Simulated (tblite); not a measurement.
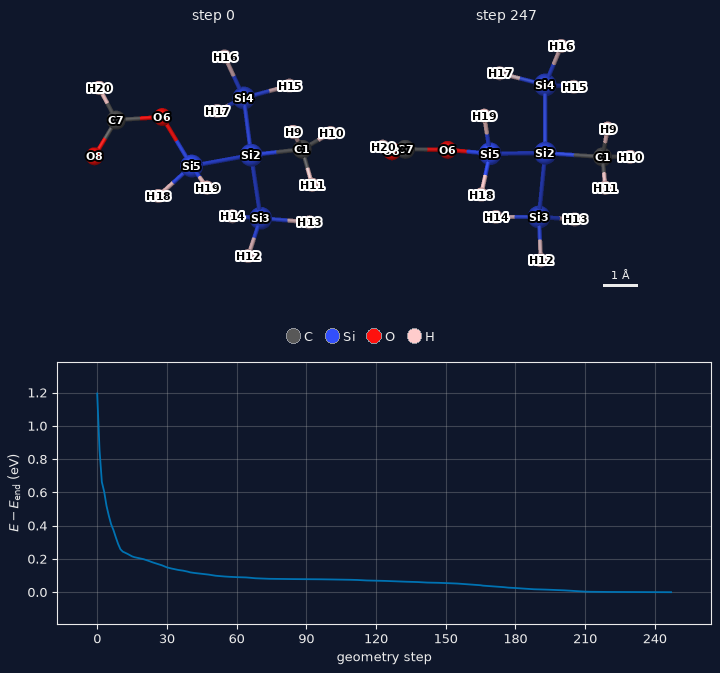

First and last geometry of a relaxation of C$_{2}$H$_{12}$O$_{2}$Si$_{4}$, with the history of the run. Style: ball-and-stick. Shown at a tilt.

Level of theory: GFN2-xTB geometry optimisation, gas phase in tblite 0.8.0. 

**Read the history and describe the run.**

It converged. The energy falls by 1.195 eV in 247 geometry steps. The largest move after the best rigid fit is that of H20, 2.69 Å. By element the largest moves are H 2.69 Å, O 1.41 Å, C 1.26 Å, Si 0.66 Å. Near-neighbour distances that change, for instance: Si2–Si4 2.213 → 2.354 Å, Si2–Si3 2.228 → 2.354 Å, Si2–Si5 2.203 → 2.322 Å, O6–C7 1.392 → 1.303 Å. Among the angles between lasting bonds that change: Si2–Si5–O6 114.3° → 92.3°, Si2–Si5–H19 108.5° → 121.8°, Si2–Si5–H18 110.6° → 120.9°. Among other motions, groups turn about Si2–Si5 by about 90°, Si2–Si4 by about 30°, Si5–O6 by about 25°.

Time and hardware: the GFN2-xTB geometry optimisation behind this (20 atoms in its input) took 2.6 s on one thread of Arm Neoverse V2, with a peak memory of 0.18 GiB. The host was shared with other jobs.
